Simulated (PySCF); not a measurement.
Consider CH10O2PSi3 (SMILES [SiH3]O[SiH2]CO[SiH]P) (doublet).

```xyz
17

Si   -2.4745    1.5305    0.5499
O    -1.6988    0.2535   -0.0917
Si   -1.1767   -0.9708   -1.0009
C     0.1484   -1.8941    0.0108
O     1.3766   -1.2233    0.0722
Si    1.6406    0.3664    0.2166
P     3.8745    0.4249    0.3007
H    -2.8977    1.1013    1.8816
H    -1.4957    2.6135    0.5788
H    -3.6179    1.8268   -0.3119
H    -0.5948   -0.4099   -2.2156
H    -2.2943   -1.8841   -1.2369
H     0.3499   -2.8756   -0.4254
H    -0.2083   -2.0626    1.0335
H     1.0802    0.8673    1.4950
H     4.0798    0.5548   -1.0615
H     3.9016    1.7936    0.4939
```

Geometry: GFN2-xTB.

These are results of UKS B3LYP, pcH-1 on C H O P Si, non-relativistic, mean-field spin-orbit, GIAO in PySCF 2.14.0, density-fitted response routines, not measurements.

> What can the converged electron density, electron localisation function and spin density tell about the bonding?

C–O (1.40 Å): the density is about 2 e/Å³ at the midpoint, with its minimum of 1.7 e/Å³ about 0.5 Å from C; the ELF peaks at about 0.90 between the atoms: a shared but strongly polarised pair.
Si–O (1.62 Å): ρ is about 1.2 e/Å³ halfway; the ELF peaks at about 0.85 between the atoms: a polar covalent bond.
Si–P (2.24 Å): ρ at the midpoint is about 0.75 e/Å³, with its minimum of 0.67 e/Å³ about 0.8 Å from Si; the ELF peaks at about 0.95 between the atoms, as expected for localised, covalent bonding.
C–H (1.09 Å): ρ is about 2 e/Å³ halfway; the ELF climbs to about 1 towards the hydrogen, as it does in any bond to H; an ordinary covalent bond to hydrogen.
The unpaired spin (1 electron) lies mostly on Si6 (about 0.6), P7 (about 0.1) and O5 (about 0.1), in electrons by Hirshfeld's partition.

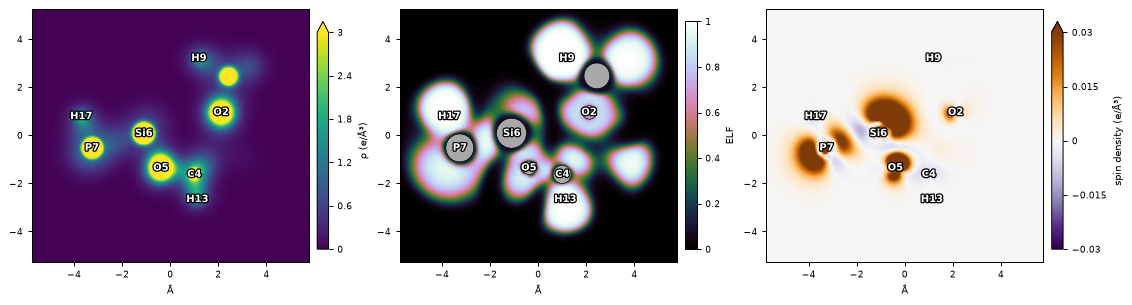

Computed electron density, electron localisation function and spin density on the plane of atoms Si6, P7 and H17, in this order. Grey discs cover the atomic cores in the ELF map. 

The PySCF run behind this (17 atoms in its input) took 2 min on one thread of Arm Neoverse V2, with a peak memory of 1.2 GiB. The host was shared with other jobs, which can slow a run.
